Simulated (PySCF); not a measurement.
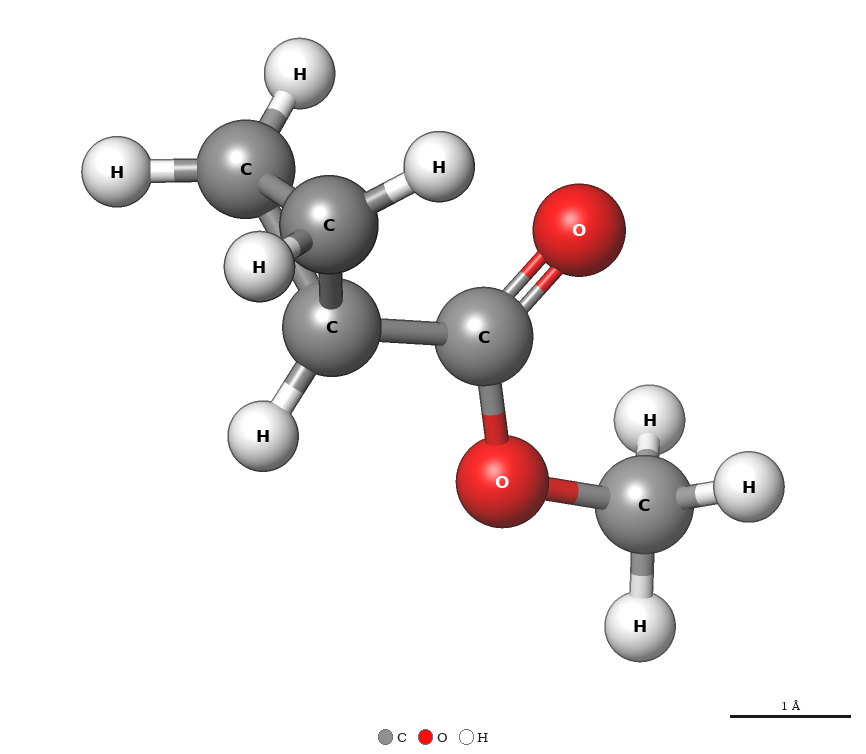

Rendered structure (ball-and-stick style). Double and triple bonds are drawn as two and three sticks.

The geometry was computed by an optimisation with GFN2-xTB. No frequency run is at hand to confirm it as a minimum.

What does the picture show?

The molecule is C5H8O2. SMILES: `COC(=O)C1CC1`. Independent rings (smallest set): 1 of 3 members. Among its groups: ester. This geometry has Cs symmetry. Coordination, clear cases only: 1 C tetrahedral; 1 O bent; 1 C trigonal planar.

More results for the same structure follow; atom numbers are the same in all pictures, views and colours differ.

**Shape**

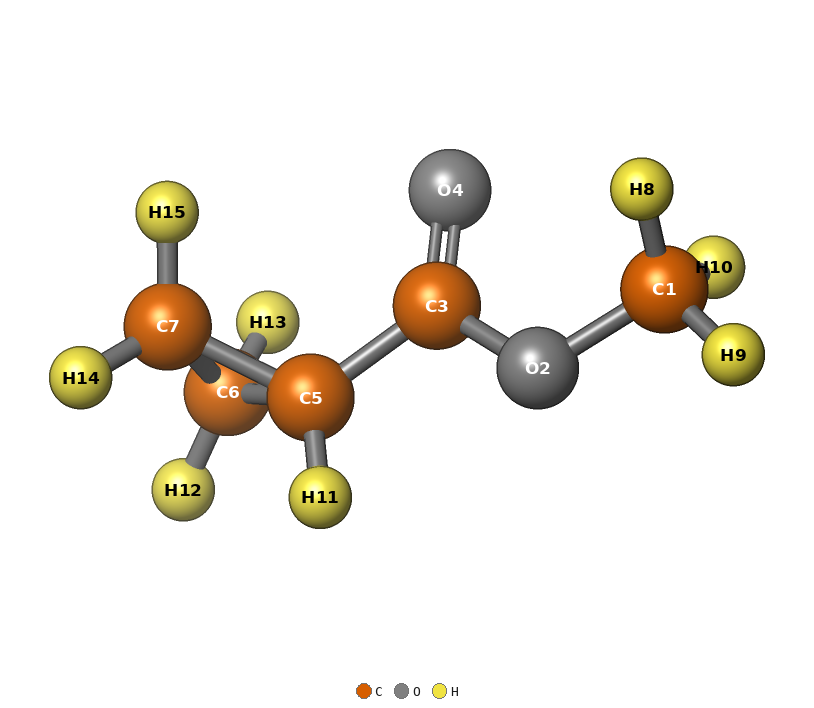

The atoms are numbered. No frequency run is at hand to confirm it as a minimum.

List the bonds and their lengths.

```json
{"bond": "C1–O2", "length (Å)": "1.421", "order": "single"}
{"bond": "C1–H8", "length (Å)": "1.092", "order": "single"}
{"bond": "C1–H9", "length (Å)": "1.087", "order": "single"}
{"bond": "C1–H10", "length (Å)": "1.092", "order": "single"}
{"bond": "O2–C3", "length (Å)": "1.344", "order": "single"}
{"bond": "C3–O4", "length (Å)": "1.205", "order": "double"}
{"bond": "C3–C5", "length (Å)": "1.481", "order": "single"}
{"bond": "C5–C6", "length (Å)": "1.509", "order": "single"}
{"bond": "C5–C7", "length (Å)": "1.510", "order": "single"}
{"bond": "C5–H11", "length (Å)": "1.081", "order": "single"}
{"bond": "C6–C7", "length (Å)": "1.485", "order": "single"}
{"bond": "C6–H12", "length (Å)": "1.079", "order": "single"}
{"bond": "C6–H13", "length (Å)": "1.079", "order": "single"}
{"bond": "C7–H14", "length (Å)": "1.079", "order": "single"}
{"bond": "C7–H15", "length (Å)": "1.079", "order": "single"}
```

**Dipole moment**

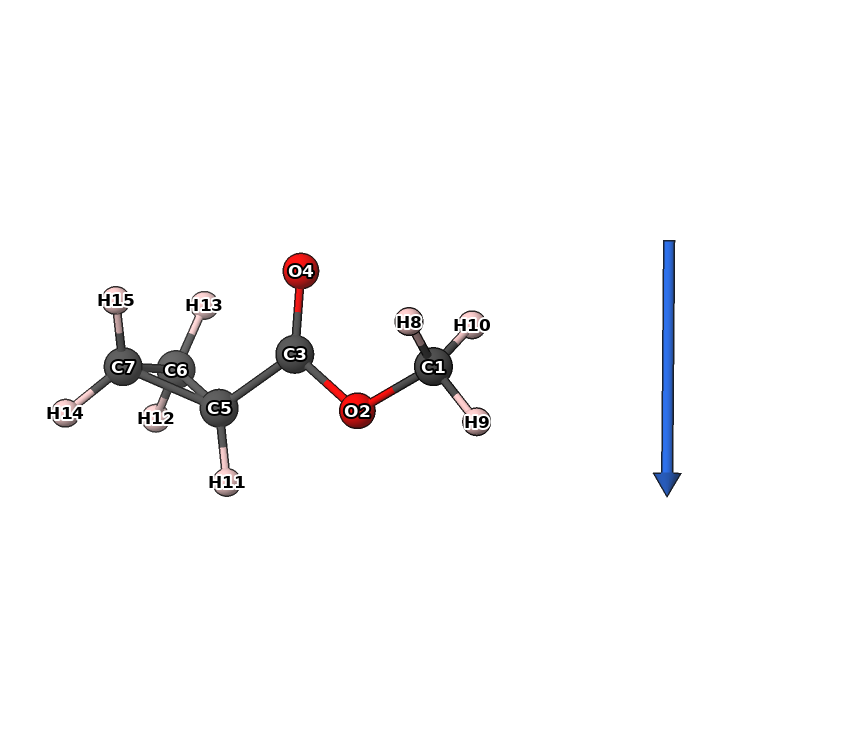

The arrow beside the molecule shows the direction of the dipole moment, from the negative to the positive end (its length means nothing). No frequency run is at hand to confirm it as a minimum. Properties computed with ωB97X-D/def2-SVPD, gas phase (PySCF 2.14.0).

How large is the dipole moment?

1.73 D; it points from the side of O4 to the side of H11 (the outermost atoms at the two ends).

**Polarisability**

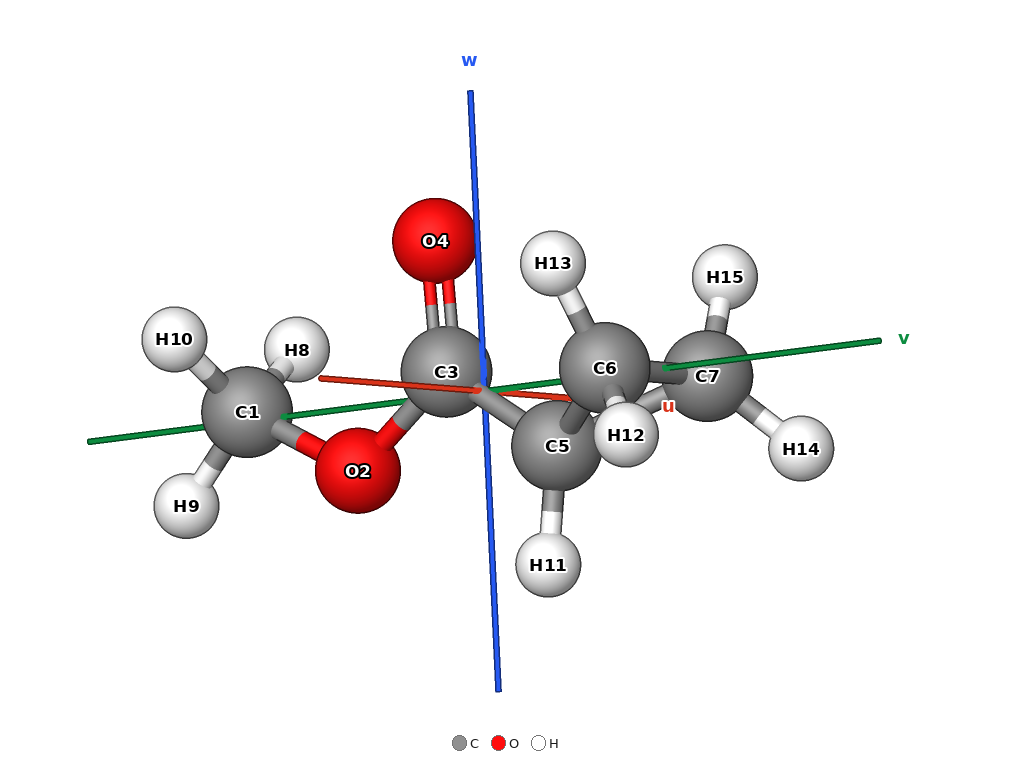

The lines u, v and w are the principal axes of the static dipole polarisability. No frequency run is at hand to confirm it as a minimum. Method: ωB97X-D/def2-SVPD (PySCF 2.14.0).

Along which axis is the molecule most polarisable, and along which least?

Most along v (close to the long direction C1···C6), least along u (nearly parallel to the C6–C7 bond).

Give the three principal values.

u 54.9, v 80.4, w 59.1 bohr³; mean 64.8, anisotropy 23.6 bohr³.

**Excitation**

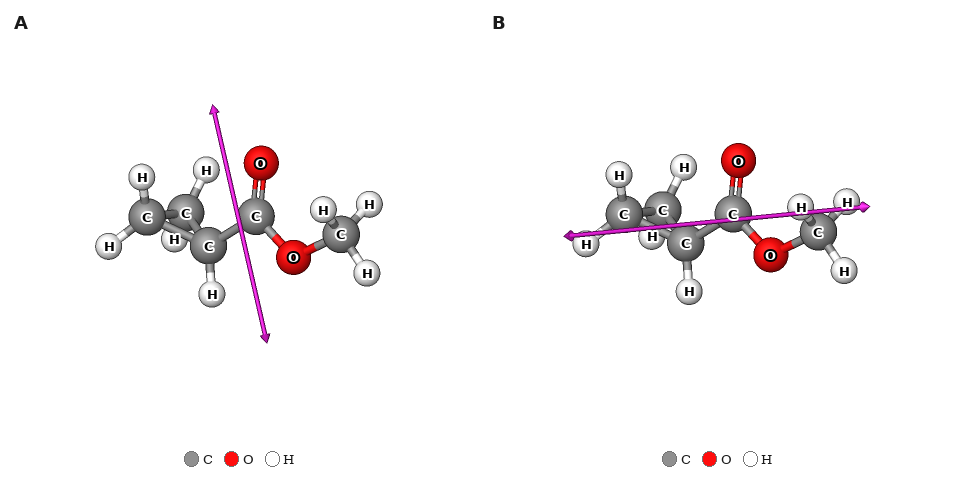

The double arrows show the directions of two transition dipoles from the ground state (lengths mean nothing). No frequency run is at hand to confirm it as a minimum. Properties computed with TDDFT ωB97X-D/def2-SVPD, vertical, gas phase, core orbitals frozen in the response (PySCF 2.14.0).

One belongs to singlet state 2 and one to singlet state 3. Which is which?

A: state 3, 8.16 eV (152 nm), oscillator strength 0.031, mainly HOMO−2 → LUMO (weight 0.56).
B: state 2, 8.02 eV (155 nm), oscillator strength 0.32, mainly HOMO−1 → LUMO (weight 0.92).

Cost: the TDDFT wB97X-D/def2-SVPD run behind this (15 atoms in its input) took 32 s of wall time on one thread (processor not recorded).
